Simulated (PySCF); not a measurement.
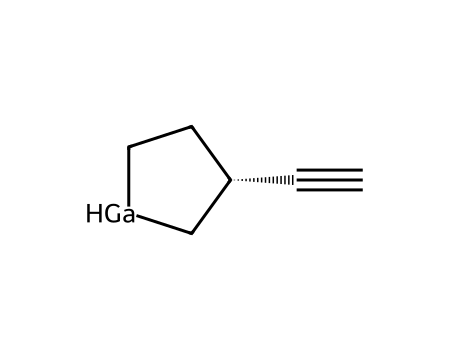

2D structure.

**Transcribe the drawing into SMILES.**

C#C[C@H]1C[CH2][GaH][CH2]1

**Give the formula, hydrogens included.**

C6H9Ga.

**An optimisation with GFN2-xTB gave a structure of which point group?**

C1.

More results for the same structure follow; atom numbers are the same in all pictures, views and colours differ. The computed structure is the end point of a GFN2-xTB optimisation. No frequency run is at hand to confirm it as a minimum.

**Shape**

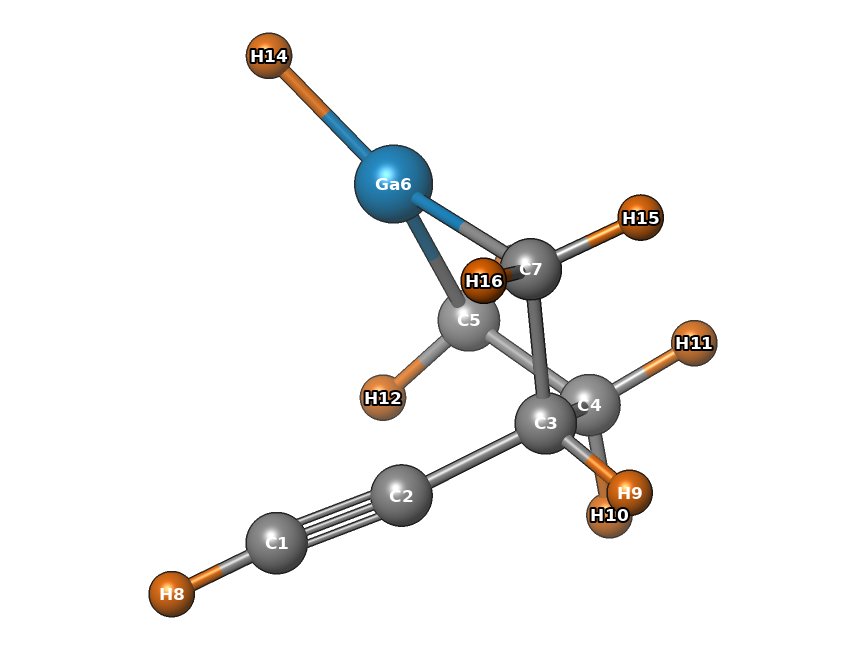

C4 lies behind C3. The molecule seen a little off the C3–C4 bond, C3 in front. Atoms fade into the background with distance from the viewer. No frequency run is at hand to confirm it as a minimum.

**What is the torsion angle C7–C3–C4–C5? The sign is positive where the front bond must turn clockwise to cover the back bond.**

−62°, synclinal (gauche). The bonds about C3–C4 are staggered.

**Electronic properties**

No frequency run is at hand to confirm it as a minimum. Level of theory: PBE0/pcSseg-1, gas phase (PySCF 2.14.0).

Computed properties:

- dipole moment: 0.47 D
- HOMO energy (Kohn–Sham orbital): −7.03 eV
- LUMO energy (Kohn–Sham orbital): −1.03 eV
- HOMO–LUMO gap: 6.00 eV

**Ring current**

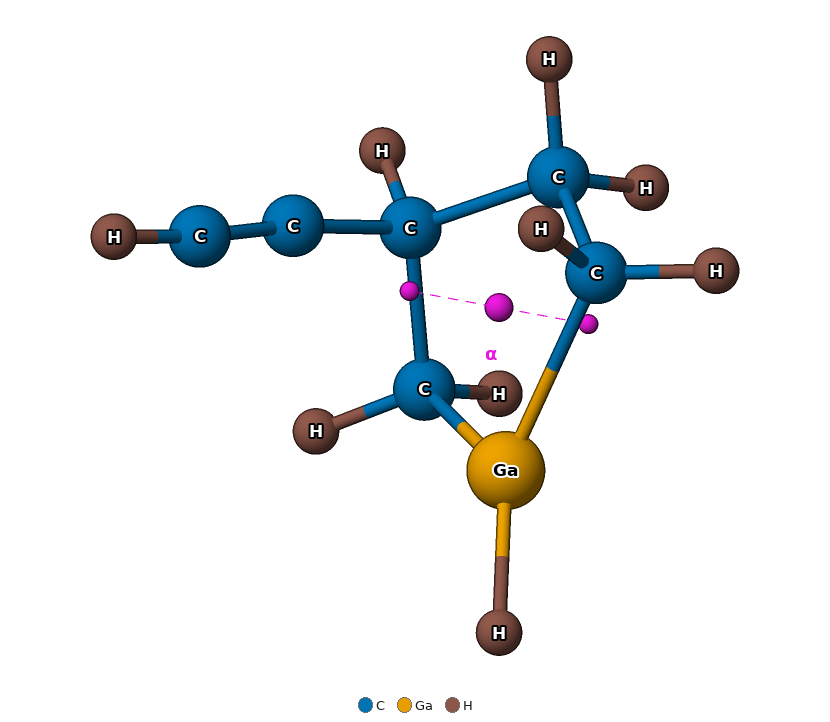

The small points mark where nucleus-independent chemical shifts (NICS) were computed: at the centre of each lettered ring and 1 Å above and below it. No frequency run is at hand to confirm it as a minimum. Method: GIAO PBE0/pcSseg-1 NMR shielding, non-relativistic, gas phase (PySCF 2.14.0).

Give NICS(0), NICS(1) and the out-of-plane component NICS(1)zz for each ring (means of the two sides).

```tsv
ring	members	NICS(0)	NICS(1)	NICS(1)zz
α	C4Ga	−4.2	−4.4	−6.6
```

Values in ppm.

**What do the values say about the ring currents?**

Ring α: weak, as in a non-aromatic ring. NICS is one index among several.

**Quadrupole coupling**

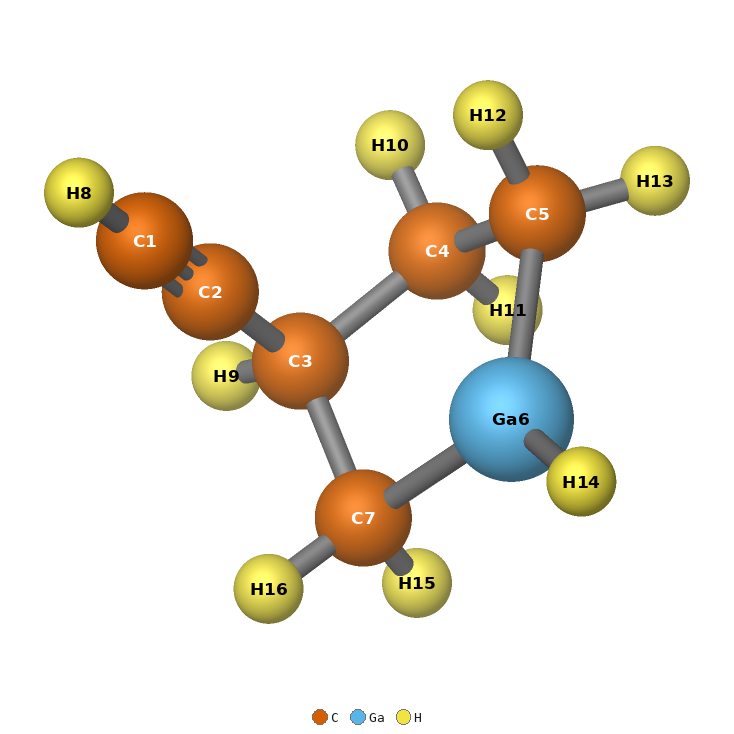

No frequency run is at hand to confirm it as a minimum. Electric field gradients from the ground-state density, PBE0/pcSseg-1 (PySCF 2.14.0), non-relativistic apart from any core potentials.

Give the largest field-gradient component, the quadrupole coupling constant and the asymmetry for 69Ga at Ga6 (Q = 171 mb).

| atom | V_zz (a.u.) | e²qQ/h (MHz) | η |
| --- | --- | --- | --- |
| Ga6 | 3.846 | 154.5 | 0.17 |

**NMR shielding**

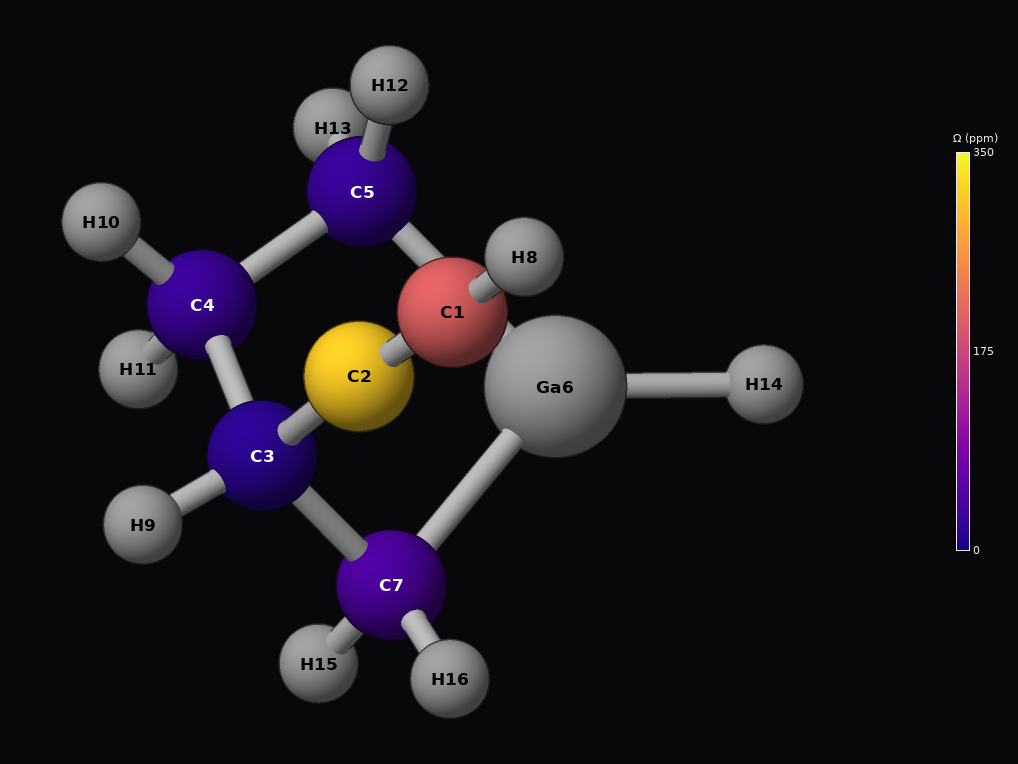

The C atoms are coloured by the span of their shielding tensor. No frequency run is at hand to confirm it as a minimum. Method: GIAO PBE0/pcSseg-1 NMR shielding, non-relativistic, gas phase (PySCF 2.14.0). Principal shieldings σ11 ≤ σ22 ≤ σ33, span Ω = σ33 − σ11, skew κ = 3(σiso − σ22)/Ω.

**Which C atom has the most anisotropic shielding?**

C2, with a span of 314 ppm.

Give the shielding tensors of the C atoms.

```
atom    σ11    σ22    σ33   σiso      Ω     κ
  C1   30.6   48.4  237.8  105.6  207.1  0.83
  C2  −22.4   −3.2  291.4   88.6  313.9  0.88
  C3  144.5  152.9  163.7  153.7   19.3  0.13
  C4  137.3  146.3  168.6  150.7   31.3  0.42
  C5  158.8  170.8  186.3  172.0   27.4  0.13
  C7  140.2  148.3  186.0  158.2   45.9  0.64
```

Shieldings and span in ppm.

The geometry is semi-empirical. Around Ga such bond lengths and angles can be off by a tenth of an ångström or more and by several degrees, and values that hang on the shape move with them.

Time and hardware: the PBE0/pcSseg-1 NMR shielding run behind this (16 atoms in its input) took 26 s of wall time on one thread (processor not recorded).
